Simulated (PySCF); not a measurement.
```yaml
atoms:
  - { symbol: B, position_ang: [3.2310, 0.4105, 0.4183] }
  - { symbol: O, position_ang: [2.2548, -0.0770, -0.3444] }
  - { symbol: B, position_ang: [1.2163, -0.5239, -1.0664] }
  - { symbol: C, position_ang: [-0.2212, 0.0830, -0.8881] }
  - { symbol: C, position_ang: [-1.2253, -0.9333, -0.3084] }
  - { symbol: C, position_ang: [-2.4464, -0.0716, 0.0160] }
  - { symbol: C, position_ang: [-1.8773, 1.2899, 0.4653] }
  - { symbol: C, position_ang: [-0.3913, 1.2887, 0.0423] }
  - { symbol: H, position_ang: [3.8978, 1.3285, -0.0049] }
  - { symbol: H, position_ang: [3.4216, -0.0855, 1.5065] }
  - { symbol: H, position_ang: [1.4369, -1.4319, -1.8406] }
  - { symbol: H, position_ang: [-0.5863, 0.3448, -1.9013] }
  - { symbol: H, position_ang: [-0.8174, -1.3753, 0.6184] }
  - { symbol: H, position_ang: [-1.4480, -1.7662, -0.9922] }
  - { symbol: H, position_ang: [-3.0492, 0.0538, -0.8981] }
  - { symbol: H, position_ang: [-3.1045, -0.5315, 0.7688] }
  - { symbol: H, position_ang: [-1.9755, 1.4292, 1.5527] }
  - { symbol: H, position_ang: [-2.4294, 2.1195, -0.0015] }
  - { symbol: H, position_ang: [0.2510, 1.1606, 0.9297] }
  - { symbol: H, position_ang: [-0.0802, 2.2322, -0.4306] }
```

Geometry: PBE0-D3(BJ)/def2-SVP.

Method: PBE0/pcSseg-1, SCF density, gas phase, non-relativistic in PySCF.

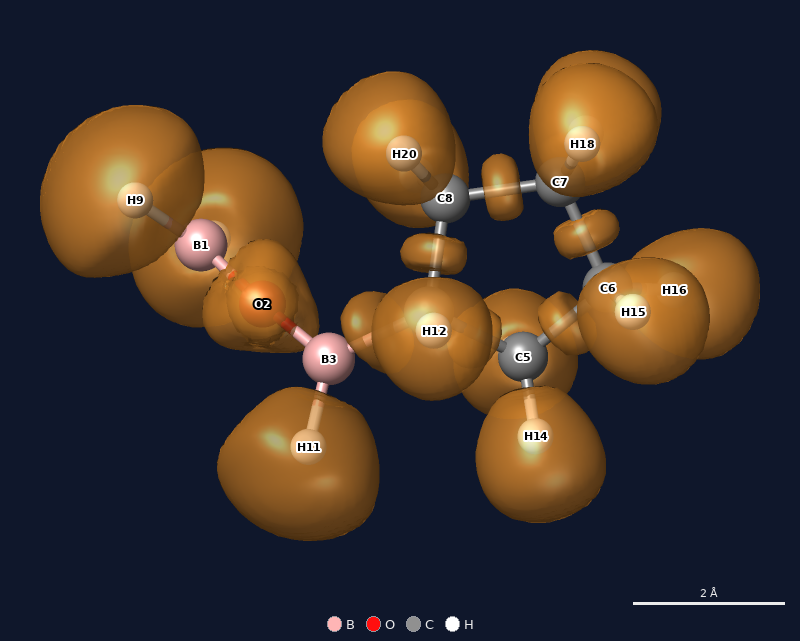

C$_{5}$H$_{12}$B$_{2}$O (SMILES BOBC1CCCC1). Isosurface of the electron localisation function at 0.8 (orange), seen at a tilt. Core shells and regions of very low density are left out.

Identify the bonds, lone pairs and shells in this picture.

Answer. The ELF exceeds this value in one region between bonded B–C atoms (shared pairs), five regions between bonded C–C atoms (shared pairs), twelve regions around hydrogen nuclei and one region on O in which the atom's valence shell and bonds are merged.

Values along some short contacts:
B–O (1.33 Å): the ELF peaks at about 0.90 between the atoms (a polar covalent bond). C–C (1.53 Å): the ELF peaks at about 0.95 between the atoms; a covalent bond.

Cost: the PBE0/pcSseg-1 NMR shielding run behind this (20 atoms in its input) needed 72 s of wall time on one thread of Arm Neoverse N1, with a peak memory of 0.89 GiB. The host was shared with other jobs, which can slow a run.
